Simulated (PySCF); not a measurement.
# NMR shielding calculation of C₄H₈N₂SSi

- system: C₄H₈N₂SSi, SMILES CSc1cncn1[SiH3]
- method: GIAO PBE0/def2-SVP NMR shielding, non-relativistic, gas phase (PySCF 2.14.0)

Some settings of this run were made unusual or wrong on purpose. The geometry comes from this level: GFN2-xTB.

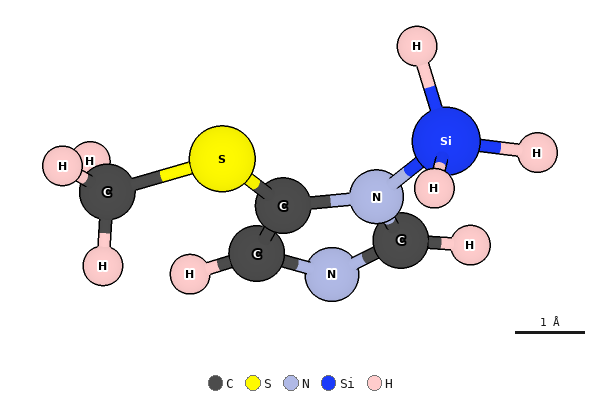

Fig. 1: The input geometry (ball-and-stick view, seen at a tilt).

## Outcome

```json
{"quantity": "outcome", "value": "converged"}
{"quantity": "total energy", "value": "−953.342380 hartree"}
{"quantity": "HOMO", "value": "−5.77 eV"}
{"quantity": "LUMO", "value": "0.03 eV"}
{"quantity": "dipole moment", "value": "2.61 D"}
{"quantity": "isotropic shielding, C", "value": "61.3 to 177.5 ppm"}
{"quantity": "isotropic shielding, S", "value": "601.4 ppm"}
{"quantity": "isotropic shielding, N", "value": "−18.9 to 114.1 ppm"}
{"quantity": "isotropic shielding, Si", "value": "467.0 ppm"}
{"quantity": "isotropic shielding, H", "value": "25.0 to 29.6 ppm"}
{"quantity": "hardware", "value": "1 CPU thread, shared host"}
{"quantity": "wall time", "value": "11 s"}
{"quantity": "peak memory", "value": "0.8 GiB"}
```

## What went wrong

Some settings of this run were drawn to be unusual or wrong; see grid = 0. It converged; results that depend on the unusual settings are not reference values.

## Input
```
{"job": {"kind": "nmr", "xc": "PBE0", "basis": "def2-SVP", "pop": false, "grid": 0, "scf": {"max_cycle": 78}}, "charge": 0, "multiplicity": 1}
C     -2.829861    -0.297528    -0.144954
S     -1.453238     0.645839     0.571235
C     -0.106177    -0.193983    -0.157535
C     -0.035042    -1.251105    -1.021224
N      1.274056    -1.521509    -1.286070
C      1.961751    -0.659494    -0.606995
N      1.182431     0.198205     0.118352
Si     1.674772     1.510082     1.172768
H     -2.803773    -0.209557    -1.226938
H     -2.754859    -1.336547     0.161609
H     -3.739930     0.145518     0.246897
H     -0.816636    -1.830683    -1.467667
H      3.030469    -0.601101    -0.594634
H      1.175400     1.199424     2.508742
H      3.130788     1.473664     1.085999
H      1.102251     2.737718     0.629003
```

The first line tells a small driver script what to run in PySCF; the rest is the geometry in Å.

Run as:
```bash
OMP_NUM_THREADS=1 python <driver script> task.json out
```

## Log
```
final grid: 14680 points
cycle   1  E = -953.3001525989  dE =  1.286e+00  |g| = 3.906e-01  |ddm| = 4.351e+00
cycle   2  E = -953.2369238216  dE =  6.323e-02  |g| = 6.527e-01  |ddm| = 1.158e+00
cycle   3  E = -953.3400723206  dE = -1.031e-01  |g| = 9.775e-02  |ddm| = 7.518e-01
cycle   4  E = -953.3419417091  dE = -1.869e-03  |g| = 4.456e-02  |ddm| = 1.292e-01
cycle   5  E = -953.3423534827  dE = -4.118e-04  |g| = 1.052e-02  |ddm| = 4.255e-02
cycle   6  E = -953.3423784527  dE = -2.497e-05  |g| = 2.543e-03  |ddm| = 1.432e-02
cycle   7  E = -953.3423799329  dE = -1.480e-06  |g| = 7.838e-04  |ddm| = 2.960e-03
cycle   8  E = -953.3423800779  dE = -1.449e-07  |g| = 2.242e-04  |ddm| = 1.077e-03
cycle   9  E = -953.3423800906  dE = -1.271e-08  |g| = 8.884e-05  |ddm| = 3.443e-04
cycle  10  E = -953.3423800925  dE = -1.893e-09  |g| = 2.272e-05  |ddm| = 1.055e-04
cycle  11  E = -953.3423800926  dE = -1.080e-10  |g| = 9.768e-06  |ddm| = 3.433e-05
converged SCF energy = -953.3423800926

GIAO shielding tensors (ppm)
atom      isotropic    diamagn.    paramagn.     s11        s22        s33       span
  0 C      177.538     246.887     -69.349    165.852    171.442    195.319     29.468
  1 S      601.438    1058.432    -456.994    468.529    545.061    790.724    322.195
  2 C       65.396     263.357    -197.961      1.357     65.750    129.081    127.724
  3 C       73.455     255.585    -182.130      7.283     72.920    140.161    132.878
  4 N      -18.878     330.168    -349.046   -238.442    -77.999    259.806    498.248
  5 C       61.320     257.702    -196.382     -9.745     79.446    114.260    124.005
  6 N      114.075     325.487    -211.411     24.031    116.197    201.999    177.969
  7 Si     466.976     881.755    -414.779    442.537    450.505    507.886     65.349
  8 H       29.289      30.707      -1.418     24.577     26.621     36.667     12.090
  9 H       29.298      30.715      -1.417     24.593     26.629     36.673     12.080
 10 H       29.637      28.880       0.757     24.156     26.977     37.777     13.621
 11 H       25.156      35.008      -9.851     20.786     24.649     30.034      9.249
 12 H       24.962      31.713      -6.750     20.760     25.643     28.484      7.724
 13 H       26.766      30.326      -3.560     22.801     25.780     31.718      8.916
 14 H       26.855      29.629      -2.774     22.739     26.031     31.794      9.056
 15 H       26.768      30.333      -3.565     22.789     25.817     31.699      8.910
```

Hardware used: one thread of Arm Neoverse V1. The machine was shared with other jobs.
